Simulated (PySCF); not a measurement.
```yaml
atoms:
  - { symbol: C, position_ang: [-2.0619, 0.3259, -0.0888] }
  - { symbol: C, position_ang: [-0.7979, 0.9439, 0.5185] }
  - { symbol: C, position_ang: [0.1435, -0.1214, 0.9678] }
  - { symbol: F, position_ang: [-0.1672, -0.6025, 2.1938] }
  - { symbol: C, position_ang: [1.1842, -0.6642, 0.3340] }
  - { symbol: C, position_ang: [1.6453, -0.2820, -0.9879] }
  - { symbol: N, position_ang: [2.6105, -0.7813, -1.6274] }
  - { symbol: H, position_ang: [-2.7621, 1.1093, -0.3664] }
  - { symbol: H, position_ang: [-2.5449, -0.3317, 0.6299] }
  - { symbol: H, position_ang: [-1.8127, -0.2529, -0.9751] }
  - { symbol: H, position_ang: [-0.3117, 1.5911, -0.2104] }
  - { symbol: H, position_ang: [-1.0737, 1.5428, 1.3896] }
  - { symbol: H, position_ang: [1.7366, -1.4520, 0.8319] }
  - { symbol: H, position_ang: [1.1063, 0.5142, -1.4917] }
  - { symbol: H, position_ang: [3.1014, -1.5312, -1.1396] }
```

Geometry: GFN2-xTB.

The calculation used CAM-B3LYP/def2-SVPD, SCF density, gas phase (PySCF 2.14.0).

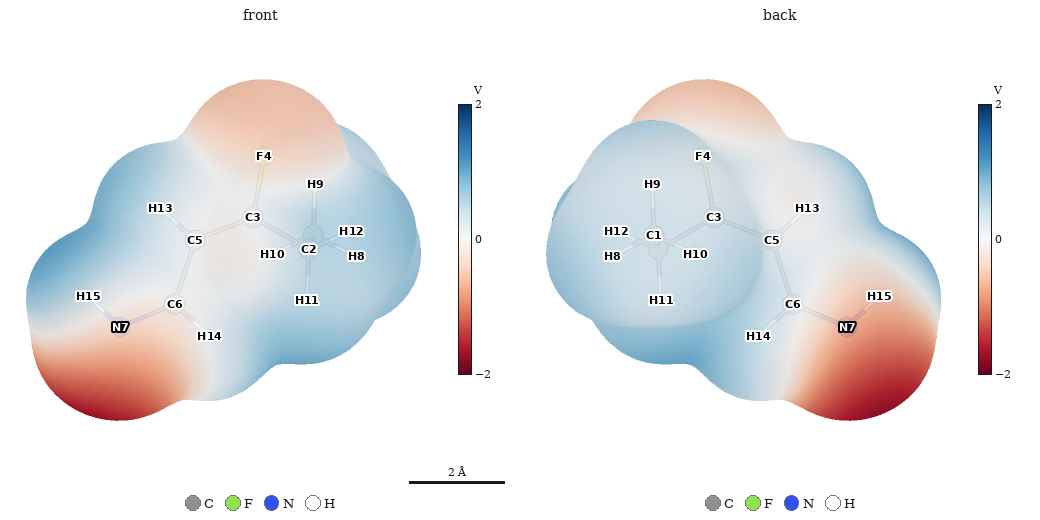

C₅H₈FN (SMILES [H]/N=C\C=C(\F)CC). The molecular electrostatic potential painted on the density surface at 0.001 e/bohr³, seen from the front and from behind; red is negative and blue positive.

Describe the electrostatic potential map.

The most negative region (about −1.7 V) lies over N7, the most positive (about +1.0 V) over H15. N7 is a likely acceptor of a hydrogen bond.

How polar is the molecule by this calculation?

Its dipole moment is 2.20 D.

Timing: the TDDFT CAM-B3LYP/def2-SVPD run behind this (15 atoms in its input) took 68 s of wall time on one thread (processor not recorded).
